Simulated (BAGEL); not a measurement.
# C2 (SMILES [C]#[C]) at B3LYP/6-31G(d) (density fitting with cc-pvqz-jkfit, spherical functions)

What is the energy change on altering one bond length of C2 at B3LYP/6-31G* (density fitting with cc-pvqz-jkfit, spherical functions)? 

The results are computed with BAGEL 1.2.2.

9 further runs of the same task are left out: 6 that didn't finish, 3 set aside as unsound or not needed.

## 1. The molecule

C2: 2 atoms, total charge 0, spin state singlet. SMILES: `[C]#[C]`. The coordinates come from a PBE0-D4/def2-TZVP relaxation.

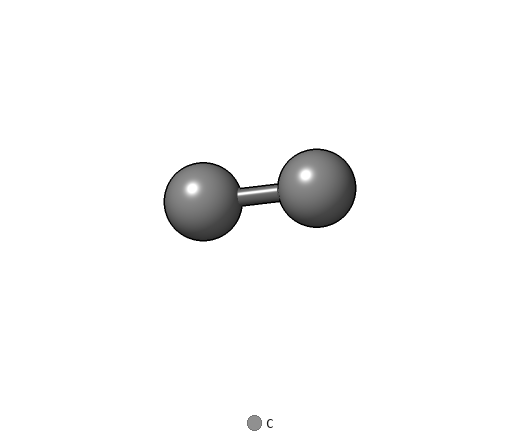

Viewed from a chosen angle; carbon grey.

## 2. A single-point energy at B3LYP/6-31G(d) (density fitting with cc-pvqz-jkfit, spherical functions)

Contents of input.json:

```json
{ "bagel": [

{
  "title": "molecule",
  "basis": "6-31gs.json",
  "df_basis": "cc-pvqz-jkfit",
  "angstrom": "true",
  "geometry": [
    { "atom": "C", "xyz": [    0.000000,    0.000000,   -0.042700 ] },
    { "atom": "C", "xyz": [    0.000000,    0.000000,    1.203460 ] }
  ]
},
{ "title": "ks", "xc_func": "b3lyp" },
{ "title": "print", "file": "orbitals.molden", "orbitals": "true" }

]}
```

The basis set 6-31G* is read from a file made from the Basis Set Exchange's data (not shown).

Run with:

```
$ BAGEL_NUM_THREADS=1 BAGEL input.json > input.out
```

Log:

```text
* using 1 threads per process

  ===============================================================
  ===============================================================

  *** Geometry ***

  { "atom" : "C", "xyz" : [      0.000000,      0.000000,     -0.080691 ] },
  { "atom" : "C", "xyz" : [      0.000000,      0.000000,      2.274210 ] },

  Number of auxiliary basis functions:      212

  Since a DF basis is specified, we compute 2- and 3-index integrals:
    o Being stored without compression. Storage requirement is 0.001 GB

  Number of basis functions:       28
  Number of electrons      :       12

    * METHOD: MOLECULE                             0.02

  *** Kohn-Sham DFT ***

    * Removing 1954 points whose weight is below 1.00e-10
    * Grid points: 27858

  === Nuclear Repulsion ===
    15.2872661489

       - DIIS with orbital gradients will be used.

  === KS iteration (b3lyp / 6-31gs.json) ===
      0        -69.70624332          0.21296460           0.02
      1        -73.18094714          0.15948428           0.02
      2        -75.01780136          0.13063127           0.02
      3        -75.85184063          0.02183118           0.02
      4        -75.87930487          0.00298034           0.02
      5        -75.87961413          0.00066553           0.02
      6        -75.87964171          0.00005367           0.02
      7        -75.87964183          0.00000249           0.02
      8        -75.87964183          0.00000007           0.02
      9        -75.87964183          0.00000021           0.02
     10        -75.87964183          0.00000000           0.02
    * SCF iteration converged.

    * Permanent dipole moment:
           (   -0.000000,    -0.000000,    -0.000000) a.u.

    * METHOD: KS                                   0.25

    * METHOD: PRINT                                0.00

  ===============================================================
```

Run time: 0.42 s. Hardware: 1 thread of Arm Neoverse V2, shared host.

## 3. The distorted shape at the same level

Contents of dft.json:

```json
{ "bagel" : [

{
  "title" : "molecule",
  "basis" : "6-31gs.json",
  "df_basis" : "cc-pvqz-jkfit",
  "angstrom" : true,
  "geometry" : [
    { "atom" : "C", "xyz" : [    0.000000,    0.000000,   -1.039640 ] },
    { "atom" : "C", "xyz" : [    0.000000,    0.000000,    1.203460 ] }
  ]
},
{ "title" : "ks", "xc_func" : "b3lyp" },
{ "title" : "print", "file" : "orbitals.molden", "orbitals" : true }

]}
```

The basis set 6-31G* is read from a file made from the Basis Set Exchange's data (not shown).

Run with:

```
$ BAGEL_NUM_THREADS=1 BAGEL dft.json > dft.out
```

Log:

```text
* using 1 threads per process

  ===============================================================
  ===============================================================

  *** Geometry ***

  { "atom" : "C", "xyz" : [      0.000000,      0.000000,     -1.964635 ] },
  { "atom" : "C", "xyz" : [      0.000000,      0.000000,      2.274210 ] },

  Number of auxiliary basis functions:      212

  Since a DF basis is specified, we compute 2- and 3-index integrals:
    o Being stored without compression. Storage requirement is 0.001 GB

  Number of basis functions:       28
  Number of electrons      :       12

    * METHOD: MOLECULE                             0.02

  *** Kohn-Sham DFT ***

    * Removing 1176 points whose weight is below 1.00e-10
    * Grid points: 28636

  === Nuclear Repulsion ===
     8.4928802033

       - DIIS with orbital gradients will be used.

  === KS iteration (b3lyp / 6-31gs.json) ===
      0        -72.05031654          0.12502080           0.02
      1        -74.45114497          0.08928269           0.02
      2        -75.20802727          0.06802526           0.02
      3        -75.62339973          0.00454503           0.02
      4        -75.62598513          0.00131895           0.02
      5        -75.62633009          0.00014993           0.02
      6        -75.62633191          0.00002622           0.02
      7        -75.62633112          0.00012145           0.02
      8        -75.62633195          0.00000011           0.02
      9        -75.62633195          0.00000001           0.02
     10        -75.62633195          0.00000000           0.02
    * SCF iteration converged.

    * Permanent dipole moment:
           (   -0.000000,    -0.000000,    -0.000000) a.u.

    * METHOD: KS                                   0.25

    * METHOD: PRINT                                0.00

  ===============================================================
```

It took 0.44 s on 1 thread of Arm Neoverse V2, shared host.

## 4. Results

Level: B3LYP/6-31G* (density fitting with cc-pvqz-jkfit, spherical functions).

| quantity | value |
| --- | --- |
| first shape: total energy | -75.87964 Eh |
| first shape: dipole moment | 0.00 D |
| first shape: HOMO energy | -8.69 eV |
| first shape: LUMO energy | -6.85 eV |
| first shape: HOMO–LUMO gap | 1.84 eV |
| distorted shape: total energy | -75.62633 Eh |
| distorted shape: dipole moment | 0.00 D |
| distorted shape: HOMO energy | -6.42 eV |
| distorted shape: LUMO energy | -5.86 eV |
| distorted shape: HOMO–LUMO gap | 0.56 eV |
| energy change with the C1–C2 bond stretched from 1.246 to 2.243 Å | 6.893 eV |

One bond (distorted shape) is far stretched, which a spin-restricted single reference describes badly; a broken-symmetry solution may lie lower. With the C1–C2 bond stretched from 1.246 to 2.243 Å the energy rises by 6.89 eV (665 kJ/mol). The first shape isn't relaxed at this level, so the change isn't measured from a minimum. A restricted reference can't describe the breaking bond well at this length.
